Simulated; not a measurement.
## SiC/AlN/NbN: a contact from a semiconductor to a metal

Aim: where the metal's Fermi level sits in the semiconductor's gap in SiC/AlN/NbN, and what the stack passes. The semiconductor is SiC zinc blende(111), undoped, with its far face capped by hydrogen, and the metal is NbN rock salt(111), with AlN wurtzite(0001) between them (whole bilayers). After relaxation the nearest pair at the metal is N–Al at 1.86 Å, along the normal. The common net has a side of 3.097 Å, which strains the semiconductor by +0.0 %, the layer between by -1.1 % and the metal by -0.9 %, against typed lattice constants near PBE's. The first steps treat the bulk crystals alone.

Program: an electronic-structure code. Level of theory: PBE DFT, plane waves, PAW files, in the first sound run; inputs show where later runs differ. Results are calculated unless marked as measured.

### 1. Starting point

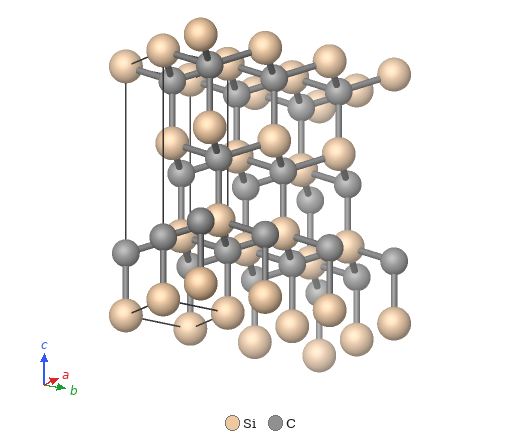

The starting structure, seen from a free direction (silicon light orange, carbon grey). 2×3×1 cells are drawn. Bonds to atoms that aren't drawn are left out. Some periodic images of atoms are drawn too.

### 2. The strained electrode, electrode SiC zinc blende(111)

The electrode is held to the junction's net and relaxed along the normal; its spacing is used for the ideal lead layers.

Contents of input.yaml:

```yaml
crystal:
  lattice:
    - [3.097, 0.0, 0.0]
    - [-1.5485, 2.6820806755, 0.0]
    - [0.0, 0.0, 7.5866014998]
  atoms:
    - { symbol: Si, position: [0.0, 0.0, 0.0] }
    - { symbol: C, position: [0.0, 0.0, 0.25] }
    - { symbol: Si, position: [0.3333333333, 0.6666666667, 0.3333333333] }
    - { symbol: C, position: [0.3333333333, 0.6666666667, 0.5833333333] }
    - { symbol: Si, position: [0.6666666667, 0.3333333333, 0.6666666667] }
    - { symbol: C, position: [0.6666666667, 0.3333333333, 0.9166666667] }
kpoints:
  mp_grid: { grid: [12, 12, 4] }
scf:
  occupations: { method: fermi_dirac, width: 0.1 }
  max_iter: 150
hamiltonian:
  xc: pbe
relax:
  f_tol: 0.01
  max_steps: 40
  cell: { fix: [a, b, angles] }
```

Run with:

```sh
$ dft run input.yaml --threads 4 --pin off --max-ram 16384MiB --backend cpu --events-out ev --progress --plain --runs-dir out
```

Numbers of over 12 decimals in the logs are rounded to 6 here.

The program printed:

```text
Engine: dft, aarch64-unknown-linux-gnu
Pseudopotentials: kind: paw
Pseudopotential: Si, paw, valence charge 4, recommended cutoff 420 eV (normal), Si.paw
Pseudopotential: C, paw, valence charge 4, recommended cutoff 420 eV (normal), C.paw
Functional definition: PBE
  parameter kappa = 0.804
  parameter beta = 0.066725
  exchange = pbe_x(kappa = kappa, mu = beta*pi^2/3)
  correlation = pbe_c(beta = beta)
Crystal: 6 atoms, lattice volume = 63.017 Å³
Basis set: ecut = 420 eV, 1225 PW (Γ), exchange–correlation on 48×48×108 points (8 copies of the dense FFT grid, shifted against one another)
Bands: 18, of which v1, the nominal top of the filled ones, is band 12 counted from 1 (11 counted from 0)
Symmetry: 18 space group operations
Space group: R3m (ITA 160), of the structure as read, at distance tolerance 4.0e-5 Å
k-points: 69 of 576 (time reversal used)
Non-local potential: Si, projectors of the file, l = 0: 2, l = 1: 2, l = 2: 2
Non-local potential: C, projectors of the file, l = 0: 2, l = 1: 2, l = 2: 1
PAW form: soft (Blöchl's): semilocal exchange-correlation on the pseudo side does not see the compensation charge
PAW one-centre angular grid: Si, 110 points (default); XC on 64 Gauss nodes
PAW one-centre angular grid: C, 110 points (default); XC on 64 Gauss nodes
Initial density: superposition of atomic densities (neutral atoms: chi_scale 0, normalization atom), corrected by the library's trained network
Initial wavefunctions: pseudopotential atomic-orbital guess
Functional: x = pbe(κ = 0.804, μ = 0.219515), c = pbe(β = 0.066725)
SCF iter   1: F=—  HF=-2661.480583 eV  |F-HF|=—  |Δ(HF+E_count)|=         —  Δρ=2.38e-3  dr2=3.80e-3  ethr=1.77e-3  ⟨swp⟩=5.7  Hψ=7146  notcnv=0
preconditioner: auto → none  [insulator: Δε(μ)=1.348 eV  Ē_g=11.854 eV  σ=0.100 eV  W_gap=1.00  n_scr=4 (ndim 8)  ℏωp=22.9 eV  f_vac=0.000  D(μ)=0.00/eV (n_scr^D=0)  ε∞_Penn≈4.7]
SCF iter   2: F=—  HF=-2661.480514 eV  |F-HF|=—  |Δ(HF+E_count)|=   6.86e-5  Δρ=5.54e-4  dr2=5.85e-5  ethr=1.58e-5  ⟨swp⟩=2.3  Hψ=2590  notcnv=0
SCF iter   3: F=—  HF=-2661.480679 eV  |F-HF|=—  |Δ(HF+E_count)|=   1.65e-4  Δρ=2.58e-4  dr2=1.20e-5  ethr=2.44e-7  ⟨swp⟩=2.8  Hψ=1980  notcnv=0
iter 4 did not close the SCF: its close was put off for the readings that it lacked (scf_convergence_deferred on its scf_iter line)
SCF iter   4: F=-2661.480725 eV  HF=-2661.480725 eV  |F-HF|=1.88e-7  |Δ(HF+E_count)|=   4.61e-5  Δρ=1.36e-5  dr2=5.17e-8  ethr=5.01e-8  ⟨swp⟩=2.0  Hψ=1946  notcnv=0
iter 5 did not close the SCF: its close was put off for the readings that it lacked (scf_convergence_deferred on its scf_iter line)
SCF iter   5: F=-2661.480725 eV  HF=-2661.480725 eV  |F-HF|=7.41e-10  |Δ(HF+E_count)|=   2.12e-7  Δρ=1.49e-6  dr2=9.24e-10  ethr=2.16e-10  ⟨swp⟩=2.0  Hψ=1968  notcnv=0
SCF iter   6: F=-2661.480725 eV  HF=-2661.480725 eV  |F-HF|=3.09e-11  |Δ(HF+E_count)|=  8.72e-10  Δρ=2.40e-7  dr2=2.16e-11  ethr=3.85e-12  ⟨swp⟩=1.4  Hψ=3467  notcnv=0
SCF 1 converged in 6 iterations: F = -2661.480725 eV  dr2 = 2.16e-11
  greatest PAW one-centre occupation: 0.643 electrons in one spin orbital (limit 2), on the C atom at site 5 (counted from 0), in its partial waves of l = 0
relax step   1: F+E_penalty+E_count = -2661.48072521 eV  Δ(F+E_penalty+E_count) = +0.000e0 eV  max|allowed force component| = 6.019e-4 eV/Å  Δτ_max = 0.0000 Å  P = -0.028 GPa  Ω = 63.017 Å³  fix = [a, b, alpha, beta, gamma]  reactions: a -0.015, b -0.015 GPa  (6 SCF iters, dr2 threshold 1.00e-7 eV, accepted)
Crystal: 6 atoms, lattice volume = 63.013 Å³
Initial density: handed on by an earlier stage of this run
Initial wavefunctions: those handed on with the density
iter 1 solved again at ethr=1.37e-9 eV; its pass at ethr=3.10e-3 eV (dr2=3.29e-7 eV) is discarded
SCF iter   1: F=—  HF=-2661.480711 eV  |F-HF|=—  |Δ(HF+E_count)|=         —  Δρ=2.20e-5  dr2=3.34e-7  ethr=1.37e-9  ⟨swp⟩=2.7  Hψ=6870  notcnv=0
preconditioner: auto → none  [insulator: Δε(μ)=1.373 eV  Ē_g=11.864 eV  σ=0.100 eV  W_gap=1.00  n_scr=4 (ndim 8)  ℏωp=22.9 eV  f_vac=0.000  D(μ)=0.00/eV (n_scr^D=0)  ε∞_Penn≈4.7]
SCF iter   2: F=—  HF=-2661.480735 eV  |F-HF|=—  |Δ(HF+E_count)|=   2.39e-5  Δρ=5.92e-6  dr2=1.72e-8  ethr=1.37e-9  ⟨swp⟩=2.0  Hψ=2070  notcnv=0
iter 3 did not close the SCF: its close was put off for the readings that it lacked (scf_convergence_deferred on its scf_iter line)
SCF iter   3: F=-2661.480735 eV  HF=-2661.480735 eV  |F-HF|=8.64e-11  |Δ(HF+E_count)|=   4.45e-9  Δρ=1.91e-6  dr2=1.30e-9  ethr=7.19e-11  ⟨swp⟩=2.1  Hψ=2054  notcnv=0
iter 4 did not close the SCF: its close was put off for the readings that it lacked (scf_convergence_deferred on its scf_iter line)
SCF iter   4: F=-2661.480735 eV  HF=-2661.480735 eV  |F-HF|=1.64e-11  |Δ(HF+E_count)|=  2.50e-11  Δρ=3.09e-7  dr2=2.37e-11  ethr=5.40e-12  ⟨swp⟩=2.0  Hψ=2072  notcnv=0
iter 5 did not close the SCF: its close was put off for the readings that it lacked (scf_convergence_deferred on its scf_iter line)
SCF iter   5: F=-2661.480735 eV  HF=-2661.480735 eV  |F-HF|=9.09e-13  |Δ(HF+E_count)|=  1.86e-11  Δρ=2.91e-8  dr2=3.26e-13  ethr=1.00e-12  ⟨swp⟩=1.0  Hψ=1242  notcnv=0
iter 6 did not close the SCF: its close was put off for the readings that it lacked (scf_convergence_deferred on its scf_iter line)
SCF iter   6: F=-2661.480735 eV  HF=-2661.480735 eV  |F-HF|=4.55e-13  |Δ(HF+E_count)|=  4.55e-13  Δρ=5.73e-9  dr2=1.10e-14  ethr=1.00e-12  ⟨swp⟩=1.0  Hψ=1242  notcnv=0
SCF iter   7: F=-2661.480735 eV  HF=-2661.480735 eV  |F-HF|=0.00e0  |Δ(HF+E_count)|=  1.36e-12  Δρ=1.24e-9  dr2=7.56e-16  ethr=1.00e-12  ⟨swp⟩=1.0  Hψ=2760  notcnv=0
SCF 2 converged in 7 iterations: F = -2661.480735 eV  dr2 = 7.56e-16
relax step   2: F+E_penalty+E_count = -2661.48073472 eV  Δ(F+E_penalty+E_count) = -9.504e-6 eV  max|allowed force component| = 1.022e-3 eV/Å  Δτ_max = 0.0000 Å  P = -0.011 GPa  Ω = 63.013 Å³  energy of the carried Pulay correction = +8.637e-6 eV  fix = [a, b, alpha, beta, gamma]  reactions: a -0.010, b -0.010 GPa  (7 SCF iters, dr2 threshold 7.10e-9 eV, accepted)
Initial wavefunctions: pseudopotential atomic-orbital guess (no wavefunctions were taken with the density)
iter 1 solved again at ethr=7.88e-8 eV; its pass at ethr=3.10e-3 eV (dr2=1.89e-5 eV) is discarded
SCF iter   1: F=—  HF=-2661.480711 eV  |F-HF|=—  |Δ(HF+E_count)|=         —  Δρ=4.10e-6  dr2=4.73e-9  ethr=7.88e-8  ⟨swp⟩=3.0  Hψ=10492  notcnv=0
eigensolver tolerance schedule: the retry pair's looser diagonalisation over-reported the residual by 3996.91 of it (diagonalisation noise at 0.11 of the residual, at the tolerance the schedule requests for it); recorded, not acted on — ethr = c·dr2/N_el stays at c = 1.0e-1
SCF iter   2: F=—  HF=-2661.480735 eV  |F-HF|=—  |Δ(HF+E_count)|=   2.40e-5  Δρ=2.24e-6  dr2=1.79e-9  ethr=1.97e-11  ⟨swp⟩=3.0  Hψ=2815  notcnv=0
SCF iter   3: F=—  HF=-2661.480735 eV  |F-HF|=—  |Δ(HF+E_count)|=  2.13e-10  Δρ=1.44e-6  dr2=6.54e-10  ethr=7.44e-12  ⟨swp⟩=1.0  Hψ=1242  notcnv=0
SCF iter   4: F=—  HF=-2661.480735 eV  |F-HF|=—  |Δ(HF+E_count)|=  4.27e-11  Δρ=9.20e-7  dr2=2.44e-10  ethr=2.73e-12  ⟨swp⟩=1.0  Hψ=1242  notcnv=0
SCF iter   5: F=—  HF=-2661.480735 eV  |F-HF|=—  |Δ(HF+E_count)|=  1.82e-12  Δρ=7.00e-7  dr2=1.37e-10  ethr=1.02e-12  ⟨swp⟩=1.0  Hψ=1242  notcnv=0
SCF iter   6: F=—  HF=-2661.480735 eV  |F-HF|=—  |Δ(HF+E_count)|=  9.09e-13  Δρ=5.39e-7  dr2=8.16e-11  ethr=1.00e-12  ⟨swp⟩=1.0  Hψ=1242  notcnv=0
iter 7 did not close the SCF: its close was put off for the readings that it lacked (scf_convergence_deferred on its scf_iter line)
SCF iter   7: F=-2661.480735 eV  HF=-2661.480735 eV  |F-HF|=1.82e-12  |Δ(HF+E_count)|=  9.09e-13  Δρ=2.86e-7  dr2=2.31e-11  ethr=1.00e-12  ⟨swp⟩=1.0  Hψ=1242  notcnv=0
iter 8 did not close the SCF: its close was put off for the readings that it lacked (scf_convergence_deferred on its scf_iter line)
SCF iter   8: F=-2661.480735 eV  HF=-2661.480735 eV  |F-HF|=4.55e-13  |Δ(HF+E_count)|=  9.09e-13  Δρ=1.04e-7  dr2=3.04e-12  ethr=1.00e-12  ⟨swp⟩=1.0  Hψ=1242  notcnv=0
iter 9 did not close the SCF: its close was put off for the readings that it lacked (scf_convergence_deferred on its scf_iter line)
SCF iter   9: F=-2661.480735 eV  HF=-2661.480735 eV  |F-HF|=4.55e-13  |Δ(HF+E_count)|=  9.09e-13  Δρ=3.64e-8  dr2=3.63e-13  ethr=1.00e-12  ⟨swp⟩=1.0  Hψ=1242  notcnv=0
iter 10 did not close the SCF: its close was put off for the readings that it lacked (scf_convergence_deferred on its scf_iter line)
SCF iter  10: F=-2661.480735 eV  HF=-2661.480735 eV  |F-HF|=1.36e-12  |Δ(HF+E_count)|=  4.55e-13  Δρ=3.81e-10  dr2=8.67e-17  ethr=1.00e-12  ⟨swp⟩=1.0  Hψ=1242  notcnv=0
SCF iter  11: F=-2661.480735 eV  HF=-2661.480735 eV  |F-HF|=9.09e-13  |Δ(HF+E_count)|=  9.09e-13  Δρ=4.02e-10  dr2=8.26e-17  ethr=1.00e-12  ⟨swp⟩=1.0  Hψ=2766  notcnv=0
SCF 3 converged in 11 iterations: F = -2661.480735 eV  dr2 = 8.26e-17
relax step   3: F+E_penalty+E_count = -2661.48073472 eV  Δ(F+E_penalty+E_count) = +2.274e-12 eV  max|allowed force component| = 1.022e-3 eV/Å  Δτ_max = 0.0000 Å  P = -0.012 GPa  Ω = 63.013 Å³  fix = [a, b, alpha, beta, gamma]  reactions: a -0.011, b -0.011 GPa  stress off target by 1.37e-2 GPa on what of the cell is left free  SCF on the basis re-selected at this cell (its energy is not comparable with the rows above)  (11 SCF iters)
basis re-selected at this cell: Δ(F+E_penalty+E_count) = +2.274e-12 eV, ΔP = -0.000 GPa vs the last step (what re-selecting the basis moved, of the pressure what is left beyond the Pulay correction that the steps carried, after the strain that the cell walked since its last selection, with what the two solves' SCF thresholds leave and, on support functions, any second-order correction that the steps lacked; it is no  [...]
SCF converged after 11 iterations
Free energy (F): -2661.480735 eV
Harris-Foulkes:  -2661.480735 eV  (|F-HF|=9.09e-13)
Internal energy: -2661.480680 eV  (E = F + TS)
E sigma→0 (E₀):  -2661.480708 eV
Entropy (-TS):   -0.000054 eV (-0.009 meV/atom)
Fermi energy:    10.071551 eV
--- Per-component energies (eV) ---
  E_band       = 82.509951
  E_kinetic    = 404.742827
  E_local      = -315.956988  (includes V_loc(G=0)·N_el)
  E_nonlocal   = 154.990211
  E_hartree    = 96.611039
  E_xc         = -315.708293
  E_vxc        = -327.066085  (∫ρ·V_xc dr)
  E_paw        = -1836.062422  (= ΣΔE_a)
  E_vpaw       = -27.422126  (= ΣTr[D̂ρ^β])
  E_aug_tail   = 0.000034  (compensation charges beyond the density's cutoff)
  E_ewald      = -850.097088
  E_smearing   = -0.000054  (= −TS)
  E_closure    = 0.000000  (closes the sum)
  Σ components = -2661.480735   (vs F -2661.480735, Δ=0.00e0)
--- Forces (eV/Å), atoms counted from 1 ---
  atom   1  Si    -0.00000000     0.00000000     0.00102225
  atom   2  C      0.00000000    -0.00000000    -0.00102214
  atom   3  Si    -0.00000000     0.00000000     0.00102225
  atom   4  C      0.00000000    -0.00000000    -0.00102214
  atom   5  Si    -0.00000000     0.00000000     0.00102225
  atom   6  C      0.00000000    -0.00000000    -0.00102214
  max |Σ_I F_I| component: 3.54e-7 eV/Å
--- Stress (GPa, compression-positive) ---
       -0.010601       0.000000      -0.000000
        0.000000      -0.010601      -0.000000
       -0.000000      -0.000000      -0.013740
  P = ⅓ Tr σ = -0.0116 GPa (-0.116 kbar)
--- Relaxed structure (2 steps of the walk, 2 accepted, 1 SCFs on fresh bases) ---
  F+E_penalty+E_count = -2661.48073472 eV   max|allowed force component| = 1.022e-3 eV/Å   (the final SCF, on the basis selected at the relaxed cell)
  cell:  # Å, volume = 63.0125 Å³
    - [3.097000, 0, 0]
    - [-1.548500, 2.682081, 0]
    - [0, 0, 7.586017]
  atoms:
    - { symbol: Si, position: [0, 0, -3.873759538431512e-6] }
    - { symbol: C, position: [0, 0, 0.250004] }
    - { symbol: Si, position: [0.333333, 0.666667, 0.333329] }
    - { symbol: C, position: [0.333333, 0.666667, 0.583337] }
    - { symbol: Si, position: [0.666667, 0.333333, 0.666663] }
    - { symbol: C, position: [0.666667, 0.333333, 0.916671] }
```

It took 6.8 s on 4 threads of Arm Neoverse V1, shared host; peak memory 0.43 GiB.

Little changed from the start: no atom moved by 0.005 Å and no cell edge by 0.1 %.

This step gave:

```
free energy  : -2661.4807 eV
Fermi energy : 10.07 eV
pressure     : -0.01165 GPa
```

[end of part 1 of 6]

[Logs are printed without paths, hosts, clocks, repeated set-up lines and the standing remarks that a program may print on its own settings, such as how far it seeks lower states.]

[Hosts, paths, dates, database ids (printed as entryN), source tags and the programs' standing remarks are cut or masked in the printed files.]
